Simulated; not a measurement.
## Nudged elastic band of CH8GeSi

CH8GeSi, computed with RKS B3LYP-D4/def2-SVP.

It belongs to a series of runs on one base structure; here: band between the two ends.

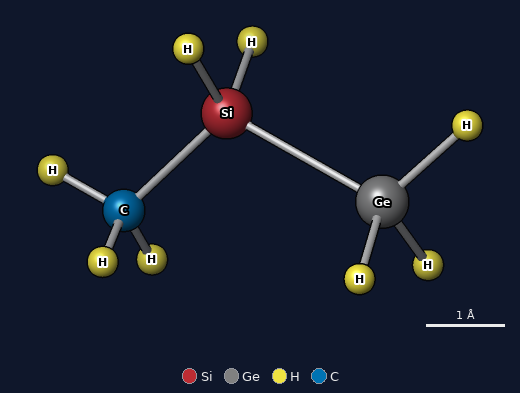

Fig. 1: The input geometry (ball-and-stick view, seen at a tilt). Sticks mark near contacts.

**Input file**
```yaml
crystal:
  periodic: [false, false, false]
  atoms:
    - { symbol: Si, position_ang: [0.005303, 0.365523, 0.821657] }
    - { symbol: Ge, position_ang: [0.4024, 1.099613, -1.422775] }
    - { symbol: H, position_ang: [-0.867965, 0.918885, -2.285858] }
    - { symbol: H, position_ang: [0.808663, 2.588237, -1.489037] }
    - { symbol: H, position_ang: [1.528832, 0.271151, -2.082963] }
    - { symbol: H, position_ang: [-1.109779, 1.175297, 1.401852] }
    - { symbol: H, position_ang: [1.230496, 0.624976, 1.637582] }
    - { symbol: C, position_ang: [-0.432337, -1.474921, 0.85042] }
    - { symbol: H, position_ang: [0.399313, -2.078982, 0.454802] }
    - { symbol: H, position_ang: [-0.641787, -1.811874, 1.878851] }
    - { symbol: H, position_ang: [-1.32314, -1.677905, 0.235369] }
basis:
  gaussian: { orbitals: def2-SVP }
hamiltonian:
  xc: b3lyp
  dispersion: d4
neb:
  order_check: false
  images: 7
  f_tol: 0.05
  max_iterations: 60
  final_atoms:
    - { symbol: Si, position_ang: [-0.3073241, 0.44117738, 0.87472903] }
    - { symbol: Ge, position_ang: [1.4164602, 0.77133196, -1.68826026] }
    - { symbol: H, position_ang: [-0.12982225, 1.08563149, -0.50159612] }
    - { symbol: H, position_ang: [1.11925885, 2.31595854, -1.98008567] }
    - { symbol: H, position_ang: [0.23013337, 0.29407621, -2.65461918] }
    - { symbol: H, position_ang: [-1.61778726, 1.0042273, 1.31071691] }
    - { symbol: H, position_ang: [0.77808308, 0.94710612, 1.75373111] }
    - { symbol: C, position_ang: [-0.36057196, -1.42643015, 0.73953542] }
    - { symbol: H, position_ang: [0.60307274, -1.82513097, 0.3880201] }
    - { symbol: H, position_ang: [-0.58479653, -1.86935764, 1.72366596] }
    - { symbol: H, position_ang: [-1.14670715, -1.73859025, 0.0340627] }
  initial_path:
    images:
      - { positions_ang: [[0.005303, 0.365523, 0.821657], [0.4024, 1.099613, -1.422775], [-0.867965, 0.918885, -2.285858], [0.808663, 2.588237, -1.489037], [1.528832, 0.271151, -2.082963], [-1.109779, 1.175297, 1.401852], [1.230496, 0.624976, 1.637582], [-0.432337, -1.474921, 0.85042], [0.399313, -2.078982, 0.454802], [-0.641787, -1.811874, 1.878851], [-1.32314, -1.677905, 0.235369]] }
      - { positions_ang: [[-0.07567119, 0.39674236, 0.81815816], [0.6406888, 1.01148279, -1.39203231], [-0.78780687, 0.98800915, -1.94112324], [0.90848138, 2.49419503, -1.59092072], [1.29479523, 0.24161506, -2.20283944], [-1.23308583, 1.11603565, 1.39430455], [1.10756021, 0.72963413, 1.6426551], [-0.41062803, -1.45641334, 0.81829494], [0.43723037, -2.00997541, 0.4057676], [-0.59020143, -1.81850908, 1.83701093], [-1.29136363, -1.69281634, 0.21062441]] }
      - { positions_ang: [[-0.15664538, 0.42796172, 0.81465933], [0.8789776, 0.92335259, -1.36128962], [-0.70764874, 1.0571333, -1.59638848], [1.00829976, 2.40015306, -1.69280443], [1.06075846, 0.21207911, -2.32271588], [-1.35639266, 1.0567743, 1.3867571], [0.98462441, 0.83429226, 1.64772821], [-0.38891907, -1.43790567, 0.78616989], [0.47514774, -1.94096881, 0.35673321], [-0.53861586, -1.82514417, 1.79517085], [-1.25958726, -1.70772769, 0.18587983]] }
      - { positions_ang: [[-0.23761957, 0.45918107, 0.81116049], [1.11726639, 0.83522238, -1.33054692], [-0.62749061, 1.12625745, -1.25165373], [1.10811814, 2.3061111, -1.79468815], [0.82672169, 0.18254317, -2.44259232], [-1.47969949, 0.99751295, 1.37920966], [0.86168862, 0.93895038, 1.65280131], [-0.3672101, -1.41939801, 0.75404483], [0.51306512, -1.87196222, 0.30769881], [-0.48703029, -1.83177925, 1.75333078], [-1.22781089, -1.72263903, 0.16113524]] }
      - { positions_ang: [[-0.31859377, 0.49040043, 0.80766166], [1.35555519, 0.74709218, -1.29980423], [-0.54733248, 1.1953816, -0.90691897], [1.20793652, 2.21206913, -1.89657187], [0.59268492, 0.15300722, -2.56246876], [-1.60300632, 0.9382516, 1.37166221], [0.73875283, 1.04360851, 1.65787442], [-0.34550113, -1.40089034, 0.72191978], [0.55098249, -1.80295563, 0.25866441], [-0.43544472, -1.83841433, 1.7114907], [-1.19603452, -1.73755038, 0.13639065]] }
      - { positions_ang: [[-0.31577635, 0.47809467, 0.8244285], [1.37078144, 0.75315212, -1.39691824], [-0.44295492, 1.16794407, -0.80558826], [1.1857671, 2.23804148, -1.91745032], [0.50204703, 0.18827447, -2.58550637], [-1.60670156, 0.95474553, 1.35642588], [0.74858539, 1.01948291, 1.68183859], [-0.34926884, -1.40727529, 0.72632369], [0.56400505, -1.80849946, 0.29100333], [-0.47278267, -1.84615016, 1.71453452], [-1.18370268, -1.73781034, 0.11080866]] }
      - { positions_ang: [[-0.31295893, 0.46578891, 0.84119534], [1.38600769, 0.75921207, -1.49403225], [-0.33857736, 1.14050655, -0.70425755], [1.16359768, 2.26401383, -1.93832877], [0.41140915, 0.22354172, -2.60854397], [-1.61039679, 0.97123945, 1.34118956], [0.75841796, 0.99535732, 1.70580277], [-0.35303654, -1.41366024, 0.7307276], [0.57702762, -1.8140433, 0.32334226], [-0.51012063, -1.85388599, 1.71757833], [-1.17137084, -1.73807031, 0.08522668]] }
      - { positions_ang: [[-0.31014151, 0.45348314, 0.85796219], [1.40123395, 0.76527201, -1.59114625], [-0.23419981, 1.11306902, -0.60292684], [1.14142826, 2.28998619, -1.95920722], [0.32077126, 0.25880896, -2.63158157], [-1.61409202, 0.98773338, 1.32595323], [0.76825052, 0.97123172, 1.72976694], [-0.35680425, -1.42004519, 0.73513151], [0.59005018, -1.81958713, 0.35568118], [-0.54745858, -1.86162181, 1.72062214], [-1.159039, -1.73833028, 0.05964469]] }
      - { positions_ang: [[-0.3073241, 0.44117738, 0.87472903], [1.4164602, 0.77133196, -1.68826026], [-0.12982225, 1.08563149, -0.50159612], [1.11925885, 2.31595854, -1.98008567], [0.23013337, 0.29407621, -2.65461918], [-1.61778726, 1.0042273, 1.31071691], [0.77808308, 0.94710612, 1.75373111], [-0.36057196, -1.42643015, 0.73953542], [0.60307274, -1.82513097, 0.3880201], [-0.58479653, -1.86935764, 1.72366596], [-1.14670715, -1.73859025, 0.0340627]] }
```

Hardware: 2 threads of Arm Neoverse N1, 16 GiB of memory available, shared host.

Run as:
```bash
dft run input.yaml --threads 2 --pin off --max-ram 3072MiB --backend cpu --events-out ev --progress --plain --runs-dir out
```

**What the program printed**
```
Engine: dft, aarch64-unknown-linux-gnu
Functional definition: B3LYP
  parameter a0 = 0.2
  parameter ax = 0.72
  parameter ac = 0.81
  exchange = (1 - a0 - ax)*slater_x + ax*b88_x + a0*exact_x
  correlation = (1 - ac)*vwn_rpa_c + ac*lyp_c
1119 factors; integrals over basis functions are off by at most 3.7e-4 eV
mean field evaluation 1: about -65550.2294 eV, gradient 4.5e1 eV
mean field evaluation 2: about -65547.4481 eV, gradient 5.3e1 eV
mean field evaluation 4: about -65555.0056 eV, gradient 8.7e-1 eV
mean field evaluation 8: about -65555.0114 eV, gradient 1.3e-2 eV
mean field -65555.01142535 eV, -2409.1022350988 hartree, gradient 2.7e-5 eV, S^2 0.000000; 0 other end points of the search recorded, 0 dependent functions left out
the calculation of the forces begins
reference -65555.01170703 eV, -2409.1022454504 hartree; 30, 30 occupied and 74, 74 virtual orbitals, 1119 factors
1119 factors; integrals over basis functions are off by at most 8.8e-4 eV
mean field evaluation 16: about -65546.7865 eV, gradient 5.0e1 eV
mean field -65553.64150819 eV, -2409.0518915717 hartree, gradient 2.9e-5 eV, S^2 0.000000; 0 other end points of the search recorded, 0 dependent functions left out
[... from here on the field's lines of each further geometry are left out, up to the last ...]
NEB iter   1: max|band force component| = 9.386e0 eV/Å  barrier→ = 2.8788 eV  barrier← = 1.5292 eV  Δτ_max = 0.2000 Å  (209 SCF iters)
NEB iter   2: max|band force component| = 2.723e0 eV/Å  barrier→ = 1.7689 eV  barrier← = 0.4193 eV  Δτ_max = 0.2000 Å  (178 SCF iters)
NEB iter   3: max|band force component| = 1.747e0 eV/Å  barrier→ = 1.7165 eV  barrier← = 0.3670 eV  Δτ_max = 0.2000 Å  (178 SCF iters)
NEB iter   4: max|band force component| = 1.283e0 eV/Å  barrier→ = 1.6708 eV  barrier← = 0.3213 eV  Δτ_max = 0.1848 Å  (175 SCF iters)
NEB iter   5: max|band force component| = 1.465e0 eV/Å  barrier→ = 1.5749 eV  barrier← = 0.2253 eV  Δτ_max = 0.0653 Å  (167 SCF iters)
NEB iter   6: max|band force component| = 7.580e-1 eV/Å  barrier→ = 1.5674 eV  barrier← = 0.2178 eV  Δτ_max = 0.0667 Å  (162 SCF iters)
NEB iter   7: max|band force component| = 2.906e-1 eV/Å  barrier→ = 1.5571 eV  barrier← = 0.2076 eV  CI = image 6  Δτ_max = 0.0950 Å  (164 SCF iters)
NEB iter   8: max|band force component| = 3.021e-1 eV/Å  barrier→ = 1.6212 eV  barrier← = 0.2717 eV  CI = image 6  Δτ_max = 0.0950 Å  (164 SCF iters)
NEB iter   9: max|band force component| = 3.347e-1 eV/Å  barrier→ = 1.6540 eV  barrier← = 0.3045 eV  CI = image 6  Δτ_max = 0.0474 Å  (165 SCF iters)
NEB iter  10: max|band force component| = 2.003e-1 eV/Å  barrier→ = 1.6458 eV  barrier← = 0.2962 eV  CI = image 6  Δτ_max = 0.0598 Å  (157 SCF iters)
NEB iter  11: max|band force component| = 6.682e-2 eV/Å  barrier→ = 1.6416 eV  barrier← = 0.2921 eV  CI = image 6  Δτ_max = 0.0274 Å  (158 SCF iters)
the calculation of the forces begins
reference -65553.58390594 eV, -2409.0497747282 hartree; 30, 30 occupied and 74, 74 virtual orbitals, 1119 factors
1119 factors; integrals over basis functions are off by at most 7.5e-4 eV
mean field -65553.35682361 eV, -2409.0414296064 hartree, gradient 2.6e-5 eV, S^2 0.000000; 1 other end points of the search recorded, 0 dependent functions left out
the calculation of the forces begins
reference -65553.35709480 eV, -2409.0414395726 hartree; 30, 30 occupied and 74, 74 virtual orbitals, 1119 factors
NEB iter  12: max|band force component| = 3.813e-2 eV/Å  barrier→ = 1.6411 eV  barrier← = 0.2916 eV  CI = image 6  Δτ_max = 0.0000 Å  (329 SCF iters)
```

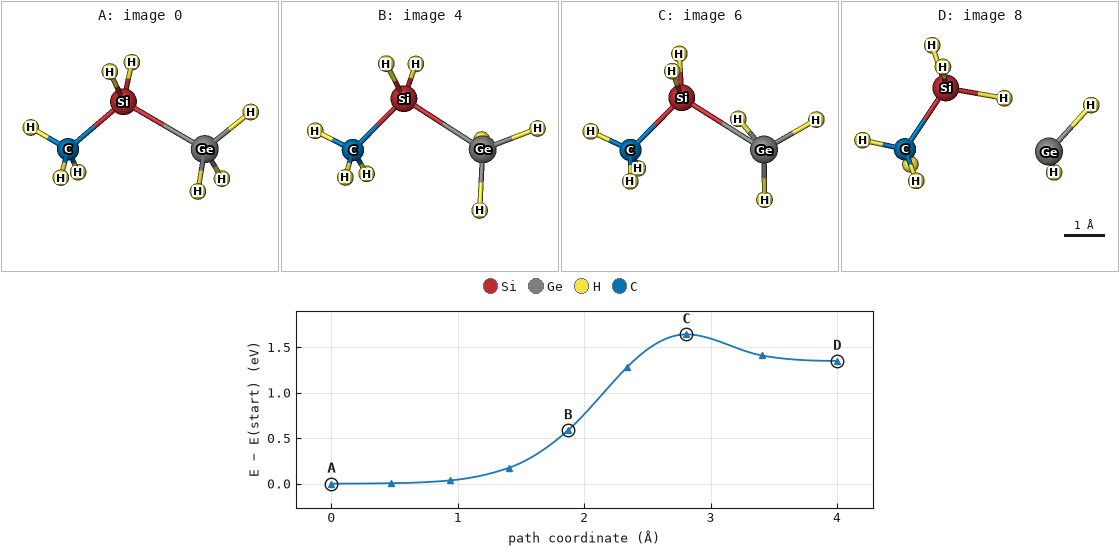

Fig. 2: Images of the last band (counted from 0; ball-and-stick, seen at a tilt) above the energy along the path; the line is a cubic interpolation that uses the forces. The highest image is number 6, 1.641 eV above the start and 0.292 eV above the end (the climbing image); the end lies 1.350 eV above the start. The path is 4.00 Å long. The band converged in 12 iterations.

```
Total energy: -65553.69995758 eV, -2409.0540395472 hartree
Atom 0 at    -0.070760     0.445182     0.777028 Å, force     0.010493    -0.003155    -0.012105 eV/Å
Atom 1 at     1.125872     0.957738    -1.337260 Å, force    -0.030781    -0.016854     0.031216 eV/Å
Atom 2 at    -0.536232     1.000981    -0.869791 Å, force     0.021529     0.011512     0.018742 eV/Å
Atom 3 at     0.868384     2.396292    -1.885475 Å, force    -0.003738    -0.002790    -0.011066 eV/Å
Atom 4 at     0.598371     0.013836    -2.464928 Å, force     0.004582     0.006034    -0.016761 eV/Å
Atom 5 at    -1.323147     1.153201     1.187676 Å, force    -0.004040     0.000387    -0.003433 eV/Å
Atom 6 at     0.936826     0.822401     1.814640 Å, force    -0.001080     0.004552    -0.004411 eV/Å
Atom 7 at    -0.352896    -1.412107     0.700129 Å, force     0.011190     0.002355     0.001951 eV/Å
Atom 8 at     0.576252    -1.948090     0.455336 Å, force    -0.001247    -0.000394     0.002774 eV/Å
Atom 9 at    -0.711431    -1.767640     1.679888 Å, force    -0.007630     0.001069    -0.003288 eV/Å
Atom 10 at    -1.111240    -1.661795    -0.057342 Å, force     0.000723    -0.002717    -0.003620 eV/Å
Dipole moment:    -0.094413    -0.203874     0.168940 e Å
this run last wrote the band of iteration 12 to [file]
```

**The last band as extended XYZ (Å, eV, eV/Å)**
```
11
Properties=species:S:1:pos:R:3:forces:R:3 image=0 energy=-65555.34080
Si    0.0053    0.3655    0.8217   -0.0126  -0.0060  -0.0034
Ge    0.4024    1.0996   -1.4228   -0.0086  -0.0004  -0.0283
H    -0.8680    0.9189   -2.2859   -0.0007   0.0009   0.0002
H     0.8087    2.5882   -1.4890    0.0008  -0.0013   0.0107
H     1.5288    0.2712   -2.0830    0.0048   0.0016   0.0074
H    -1.1098    1.1753    1.4019    0.0065  -0.0054  -0.0036
H     1.2305    0.6250    1.6376   -0.0027  -0.0100   0.0055
C    -0.4323   -1.4749    0.8504    0.0104   0.0107   0.0270
H     0.3993   -2.0790    0.4548    0.0057  -0.0035  -0.0016
H    -0.6418   -1.8119    1.8789    0.0047   0.0039  -0.0142
H    -1.3231   -1.6779    0.2354   -0.0084   0.0095   0.0004
11
Properties=species:S:1:pos:R:3:forces:R:3 image=1 energy=-65555.33574
Si   -0.0265    0.3759    0.8248   -0.0005   0.0002  -0.0021
Ge    0.3827    1.1025   -1.4215    0.0003   0.0002  -0.0023
H    -0.9385    1.1393   -2.2234    0.0033  -0.0031  -0.0098
H     1.0139    2.5104   -1.4831   -0.0054   0.0040   0.0055
H     1.3363    0.1226   -2.1442    0.0079   0.0074   0.0025
H    -1.1899    1.1399    1.3699    0.0023   0.0000   0.0028
H     1.1626    0.6876    1.6752    0.0029  -0.0023  -0.0077
C    -0.3815   -1.4811    0.8486   -0.0025  -0.0027   0.0023
H     0.5000   -2.0459    0.5057   -0.0043  -0.0029  -0.0025
H    -0.6351   -1.8233    1.8646    0.0036   0.0011   0.0046
H    -1.2240   -1.7281    0.1833   -0.0075  -0.0018   0.0067
11
Properties=species:S:1:pos:R:3:forces:R:3 image=2 energy=-65555.30537
Si    0.0007    0.3984    0.8656   -0.0236  -0.0343  -0.0054
Ge    0.3883    1.0901   -1.3933   -0.0059   0.0058   0.0084
H    -1.0152    1.2286   -2.0214   -0.0265   0.0227  -0.1090
H     1.1290    2.4297   -1.5841    0.0079   0.0041   0.0421
H     1.1418    0.0006   -2.1899    0.0309   0.0095   0.0126
H    -1.2127    1.1368    1.3297    0.0013  -0.0043   0.0489
H     1.1192    0.7229    1.8015    0.0281  -0.0065  -0.0497
C    -0.3352   -1.4636    0.8152   -0.0044   0.0125  -0.0073
H     0.5800   -2.0140    0.5432   -0.0116   0.0071   0.0085
H    -0.6967   -1.8468    1.7822    0.0095   0.0089   0.0197
H    -1.0992   -1.6827    0.0512   -0.0057  -0.0255   0.0310
11
Properties=species:S:1:pos:R:3:forces:R:3 image=3 energy=-65555.16608
Si    0.0527    0.4114    0.8928    0.0081  -0.0055   0.0170
Ge    0.4710    1.0623   -1.3635   -0.1917   0.0197  -0.0378
H    -1.0301    1.1760   -1.6960   -0.1460   0.0919  -0.3717
H     1.1309    2.4068   -1.7248    0.0691  -0.0199   0.1047
H     1.0270   -0.0519   -2.2800    0.1119   0.0218   0.1120
H    -1.1983    1.1648    1.2144    0.0383  -0.0022   0.0979
H     1.0590    0.7240    1.9480    0.0940  -0.0390  -0.0461
C    -0.3208   -1.4380    0.7789    0.0314  -0.0219   0.0358
H     0.5943   -1.9983    0.5292   -0.0101  -0.0219   0.0271
H    -0.7287   -1.8335    1.7213   -0.0042  -0.0259   0.0311
H    -1.0570   -1.6236   -0.0205   -0.0009   0.0029   0.0301
11
Properties=species:S:1:pos:R:3:forces:R:3 image=4 energy=-65554.75366
Si    0.0522    0.4239    0.8850    0.1718  -0.0426   0.1427
Ge    0.6379    1.0291   -1.3345   -0.6693   0.1032  -0.0707
H    -0.9005    1.0925   -1.3689   -0.5302   0.1743  -0.7096
H     1.0669    2.4200   -1.8244    0.2581  -0.0115   0.1241
H     0.9078   -0.0658   -2.3834    0.3690  -0.0540   0.1532
H    -1.2251    1.1681    1.1335    0.1795   0.0242   0.0257
H     0.9875    0.7586    1.9880    0.1513  -0.1259   0.1542
C    -0.3250   -1.4223    0.7479    0.0525  -0.0158   0.0748
H     0.5928   -1.9798    0.5059   -0.0039  -0.0593   0.0411
H    -0.7308   -1.8030    1.6972   -0.0152  -0.0678   0.0289
H    -1.0639   -1.6214   -0.0463    0.0365   0.0753   0.0356
11
Properties=species:S:1:pos:R:3:forces:R:3 image=5 energy=-65554.05873
Si    0.0091    0.4335    0.8406    0.2757  -0.0495   0.1852
Ge    0.8677    0.9922   -1.3137   -0.8464   0.1032   0.0582
H    -0.7091    1.0417   -1.1043   -0.4980   0.1546  -0.6742
H     0.9679    2.4198   -1.8700    0.2753   0.0704   0.0489
H     0.7428   -0.0407   -2.4473    0.3738  -0.1384   0.0407
H    -1.2652    1.1645    1.1450    0.2217   0.0367  -0.0808
H     0.9597    0.7864    1.9220    0.1334  -0.1399   0.3092
C    -0.3409   -1.4148    0.7194    0.0572  -0.0096   0.0527
H     0.5818   -1.9627    0.4767   -0.0025  -0.0566   0.0303
H    -0.7220   -1.7792    1.6861   -0.0197  -0.0466   0.0165
H    -1.0919   -1.6408   -0.0544    0.0295   0.0756   0.0135
11
Properties=species:S:1:pos:R:3:forces:R:3 image=6 energy=-65553.69969
Si   -0.0708    0.4452    0.7770    0.0105  -0.0032  -0.0121
Ge    1.1259    0.9577   -1.3373   -0.0308  -0.0169   0.0312
H    -0.5362    1.0010   -0.8698    0.0215   0.0115   0.0187
H     0.8684    2.3963   -1.8855   -0.0037  -0.0028  -0.0111
H     0.5984    0.0138   -2.4649    0.0046   0.0060  -0.0168
H    -1.3231    1.1532    1.1877   -0.0040   0.0004  -0.0034
H     0.9368    0.8224    1.8146   -0.0011   0.0046  -0.0044
C    -0.3529   -1.4121    0.7001    0.0112   0.0024   0.0020
H     0.5763   -1.9481    0.4553   -0.0012  -0.0004   0.0028
H    -0.7114   -1.7676    1.6799   -0.0076   0.0011  -0.0033
H    -1.1112   -1.6618   -0.0573    0.0007  -0.0027  -0.0036
11
Properties=species:S:1:pos:R:3:forces:R:3 image=7 energy=-65553.93139
Si   -0.2196    0.4410    0.8117   -0.0864  -0.0011   0.0217
Ge    1.3811    0.9048   -1.4937    0.1414  -0.0327  -0.0514
H    -0.2866    1.0351   -0.6286    0.1288   0.0107   0.1248
H     0.8741    2.3516   -1.9297   -0.0056  -0.0338  -0.0463
H     0.4575    0.1129   -2.5243   -0.0645   0.0658  -0.0431
H    -1.4763    1.0781    1.3012   -0.0775  -0.0369   0.0522
H     0.9000    0.9137    1.6659   -0.0225   0.0477  -0.0737
C    -0.3751   -1.4234    0.7123   -0.0226   0.0124   0.0045
H     0.5752   -1.9006    0.4310    0.0091   0.0265  -0.0037
H    -0.6934   -1.8199    1.6894    0.0038  -0.0306   0.0080
H    -1.1368   -1.6933   -0.0354   -0.0042  -0.0279   0.0072
11
Properties=species:S:1:pos:R:3:forces:R:3 image=8 energy=-65553.99126
Si   -0.3073    0.4412    0.8747    0.0166   0.0066   0.0053
Ge    1.4165    0.7713   -1.6883    0.0043  -0.0121   0.0025
H    -0.1298    1.0856   -0.5016   -0.0080   0.0050   0.0001
H     1.1193    2.3160   -1.9801   -0.0008   0.0059  -0.0031
H     0.2301    0.2941   -2.6546   -0.0029   0.0021  -0.0031
H    -1.6178    1.0042    1.3107   -0.0043   0.0036   0.0012
H     0.7781    0.9471    1.7537   -0.0028  -0.0005   0.0012
C    -0.3606   -1.4264    0.7395   -0.0052  -0.0141  -0.0051
H     0.6031   -1.8251    0.3880   -0.0045   0.0067   0.0041
H    -0.5848   -1.8694    1.7237   -0.0025   0.0016  -0.0074
H    -1.1467   -1.7386    0.0341    0.0103  -0.0047   0.0041
```

**Results in brief**

| quantity | value |
| --- | --- |
| outcome | converged |
| highest image above the start | 1.641 eV |
| highest image above the end | 0.292 eV |
| wall time | 6.1 min (CPU time 12 min) |
| peak memory | 0.26 GiB |

**Notes**

Whether the highest image is a saddle point, and of what order, was not checked.
